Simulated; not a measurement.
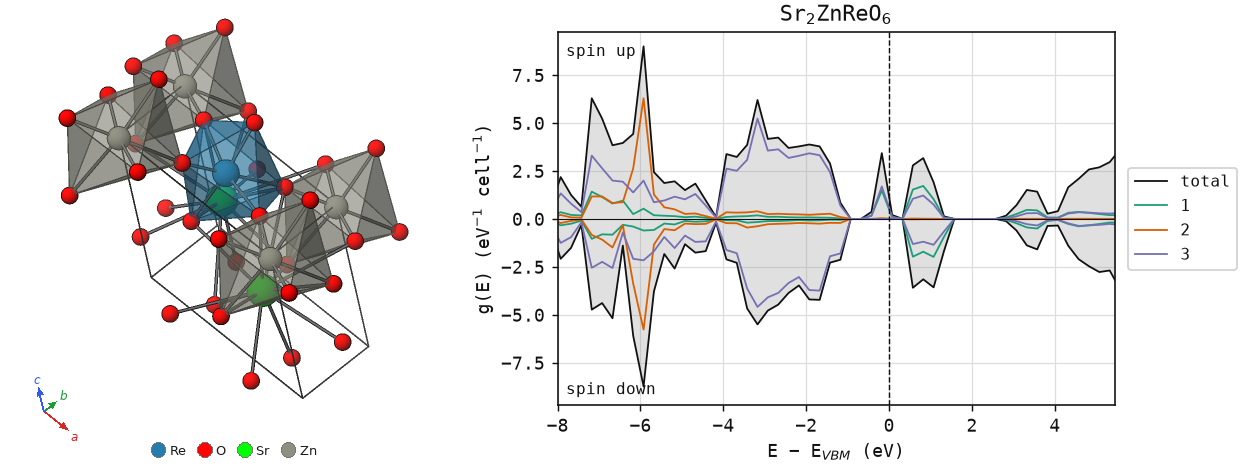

Density of states, beside the structure. Energies are counted from the top of the valence band. The partial curves are projected on Löwdin-orthogonalised atomic shells; they sum to less than the total at higher energies, where shells without a projector contribute. Spin-down states are drawn negative.

System: Sr2ZnReO6, space group P1, 10 atoms in the cell; a = 5.59 Å, b = 5.64 Å, c = 5.75 Å, α = 60.06°, β = 60.44°, γ = 88.88°.

Method: DFT with LDA, PAW plane waves, Ueff = 2.96 eV on Re d, spin-polarised, 4×4×4 k mesh.

Q: Assign each number in the legend. The candidates: O 2p, Re 5d, Zn 3d.

A: 1 is Re 5d; 2 is Zn 3d; 3 is O 2p.

Q: Metal or insulator, going by the density of states?

A: There is a gap; over the k points computed it is 0.44 eV.

The atoms aren't at rest in this cell (largest force 6.3 eV/Å), so the relaxed material can differ. The cell is at −7 GPa in this functional. Spin-orbit coupling is left out, which matters for Re.

Run time: the run behind this (10 atoms in its input) took 20 s on 2 threads (processor not recorded). The program was a development build.
